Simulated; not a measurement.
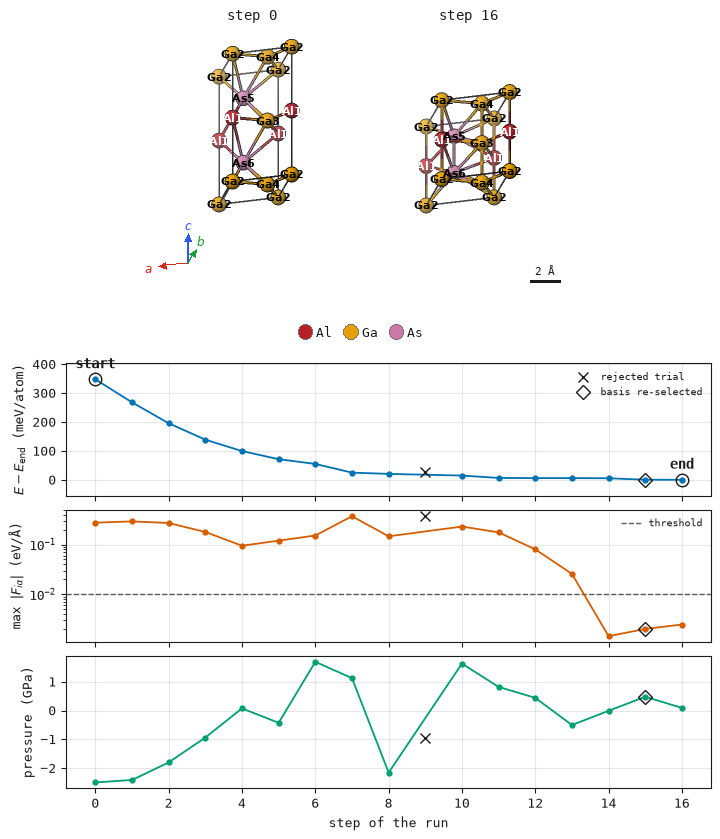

First and last geometry of a relaxation of a crystal of AlGa3As2 (a generated structure, set up in P-6m2), with the history of the run. Style: ball-and-stick. Shown: the cell of the calculation, from a free direction.

Level of theory: DFT PBE, scalar-relativistic, plane waves, PAW. Settings: plane-wave cutoff 420 eV; k-point mesh 12 × 12 × 4; occupations gaussian; smearing width 0.1 eV; no spin polarisation; cell and atoms relaxed; force threshold 0.01 eV/Å; at most 80 steps.

What do the curves and the structures tell?

Answer. The run was cut off at its time limit before the relaxation converged, so the last structure is only a point on the way. The largest moves relative to the cell, 0.12 Å, are those of As5 and As6. As5 goes along −c. Ga and Al stay in place. The drawn cell changes as follows: a = b 4.191 → 4.816 Å (+14.9 %), c 9.340 → 5.771 Å (−38.2 %); the volume changes by −18.4 %. Near-neighbour distances that change, for instance: As5–As6 4.713 → 2.681 Å, Ga3–Ga4 4.670 → 2.886 Å, Al1–Ga2 4.670 → 2.886 Å, As5–As6 (another image) 4.628 → 3.091 Å. The space group stays P-6m2 (No. 187). Over 14 accepted moves (16 points after the start) the energy falls by 348 meV per atom. Largest force component: 0.28 eV/Å at the start, 0.0025 eV/Å at the end. The pressure goes from −2.50 to 0.09 GPa. The line search rejected the trial step at point 9 of the run, counted from 0. At 1 point the geometry stayed and the basis and grid were re-selected for the new cell (energy shift of 5.1 meV per atom at most each time). Cost: 15 min on 1 thread of AMD EPYC 7R43 64-Core Processor (Zen 3), with other jobs on the host, peak memory 0.7 GiB.

```json
{"step": "0", "E − E(0), meV/atom": "0.00", "largest force component, eV/Å": "0.2754", "pressure, GPa": "-2.50", "volume, Å³/atom": "23.685", "note": ""}
{"step": "1", "E − E(0), meV/atom": "-79.68", "largest force component, eV/Å": "0.2911", "pressure, GPa": "-2.41", "volume, Å³/atom": "22.822", "note": ""}
{"step": "2", "E − E(0), meV/atom": "-151.97", "largest force component, eV/Å": "0.2707", "pressure, GPa": "-1.80", "volume, Å³/atom": "21.903", "note": ""}
{"step": "3", "E − E(0), meV/atom": "-208.82", "largest force component, eV/Å": "0.1786", "pressure, GPa": "-0.94", "volume, Å³/atom": "21.042", "note": ""}
{"step": "4", "E − E(0), meV/atom": "-248.17", "largest force component, eV/Å": "0.0944", "pressure, GPa": "0.07", "volume, Å³/atom": "20.291", "note": ""}
{"step": "5", "E − E(0), meV/atom": "-276.22", "largest force component, eV/Å": "0.1195", "pressure, GPa": "-0.43", "volume, Å³/atom": "20.055", "note": ""}
{"step": "6", "E − E(0), meV/atom": "-292.65", "largest force component, eV/Å": "0.1517", "pressure, GPa": "1.69", "volume, Å³/atom": "19.272", "note": ""}
{"step": "7", "E − E(0), meV/atom": "-322.74", "largest force component, eV/Å": "0.3699", "pressure, GPa": "1.12", "volume, Å³/atom": "19.584", "note": ""}
{"step": "8", "E − E(0), meV/atom": "-327.13", "largest force component, eV/Å": "0.1462", "pressure, GPa": "-2.16", "volume, Å³/atom": "20.337", "note": ""}
{"step": "9", "E − E(0), meV/atom": "-319.34", "largest force component, eV/Å": "0.3821", "pressure, GPa": "-0.95", "volume, Å³/atom": "19.721", "note": "rejected"}
{"step": "10", "E − E(0), meV/atom": "-332.88", "largest force component, eV/Å": "0.2295", "pressure, GPa": "1.63", "volume, Å³/atom": "18.933", "note": ""}
{"step": "11", "E − E(0), meV/atom": "-341.07", "largest force component, eV/Å": "0.1755", "pressure, GPa": "0.82", "volume, Å³/atom": "19.002", "note": ""}
{"step": "12", "E − E(0), meV/atom": "-341.71", "largest force component, eV/Å": "0.0800", "pressure, GPa": "0.44", "volume, Å³/atom": "19.014", "note": ""}
{"step": "13", "E − E(0), meV/atom": "-341.71", "largest force component, eV/Å": "0.0257", "pressure, GPa": "-0.50", "volume, Å³/atom": "19.350", "note": ""}
{"step": "14", "E − E(0), meV/atom": "-342.19", "largest force component, eV/Å": "0.0014", "pressure, GPa": "-0.01", "volume, Å³/atom": "19.185", "note": ""}
{"step": "15", "E − E(0), meV/atom": "-347.29", "largest force component, eV/Å": "0.0020", "pressure, GPa": "0.48", "volume, Å³/atom": "19.185", "note": "same geometry, new basis"}
{"step": "16", "E − E(0), meV/atom": "-347.63", "largest force component, eV/Å": "0.0025", "pressure, GPa": "0.09", "volume, Å³/atom": "19.321", "note": ""}
```
